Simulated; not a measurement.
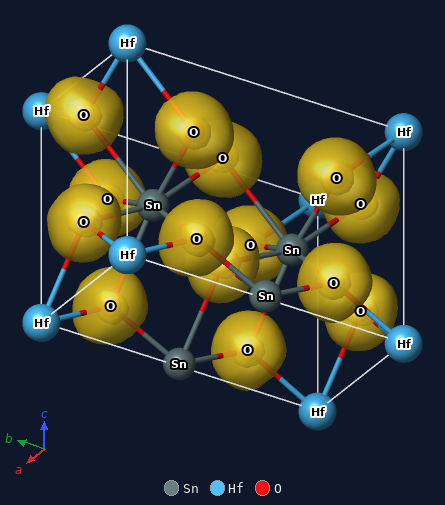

Figure 1: HfSn3O8. Isosurface of the ELF at 0.7 (yellow), seen at an oblique angle. Core shells and regions of very low density are left out. Sticks mark near contacts.

Space group Pmm2; a cell that goes back to a database of computed crystals (as listed there, or changed since), not necessarily the ambient phase; started from the tetragonal host prototype, which need not be the ambient phase.

Method: DFT, r2SCAN, plane waves, PAW.

**Identify the bonds, lone pairs and shells in this picture.**

The surface consists of eight regions wrapped around O (the valence shell of each), counted in one cell of 12 atoms. Any copies at cell faces, edges or corners count once.

Values along some short contacts:
Hf–O (2.00 Å): the ELF peaks at about 0.85 in the valence shell of O, 0.6 Å from its nucleus, and drops to about 0.20 between the two atoms; no localised pair shows between them. Sn–O (2.01 Å): the ELF peaks at about 0.80 in the valence shell of O, 0.6 Å from its nucleus, and is about 0.25 at the midpoint: no shared electron pair shows on this line.

Run time: the r2SCAN single point behind this (12 atoms in its input) took 7.1 s on one NVIDIA H100 GPU, with 2 threads of AMD EPYC 7R13 (Zen 3). The machine was shared, so the time is rough. The program was a development build.
